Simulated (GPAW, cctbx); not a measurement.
# Structure factors of LiPd by PBE, LDA and r²SCAN

LiPd (space group Pm3̄m, No. 221); a = 2.997 Å. The same cell was run with PBE, LDA and r²SCAN in GPAW, and the bars show how far three structure factors of the conventional cell lie from those by PBE. The geometry is the one relaxed with PBE. Core electrons are frozen as in free atoms, for r²SCAN as in those by PBE.

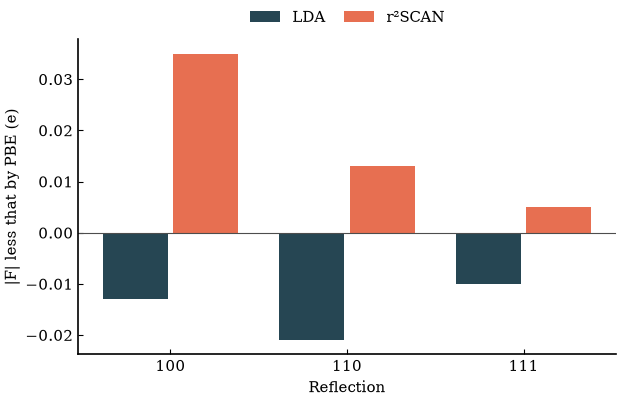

| functional | F(100) (e) | F(110) (e) | F(111) (e) |
| --- | --- | --- | --- |
| PBE | 37.117 | 36.499 | 30.495 |
| LDA | 37.104 | 36.478 | 30.485 |
| r²SCAN | 37.152 | 36.512 | 30.500 |

The largest difference is 0.035 e, by r²SCAN on 100. For comparison, bonding itself changes |F| of 100 by −0.288 e with PBE, so the choice of functional is a small correction to it. Whether LiPd takes this structure at room conditions isn't tested here.

Unless a measurement is named, the values are calculated.

Run times and hardware (LiPd), all on 1 thread of Intel Xeon at 2.80GHz (Skylake/Cascade Lake), shared host:

| program | run | level | atoms | k-mesh | cutoff | runs | wall time |
| --- | --- | --- | --- | --- | --- | --- | --- |
| GPAW | SCF and density | PBE | 2 | 8×8×8 | 550 eV | 1 | 32 s |
| cctbx | structure factors | – | – | – | – | 3 | 0.59 to 0.77 s each |
| GPAW | SCF and density | LDA | 2 | 8×8×8 | 550 eV | 1 | 45 s |
| GPAW | SCF and density | r2SCAN | 2 | 8×8×8 | 550 eV | 1 | 1.9 min |

Each time is that of one step. Some steps read the files of earlier runs, which need not all be listed here.
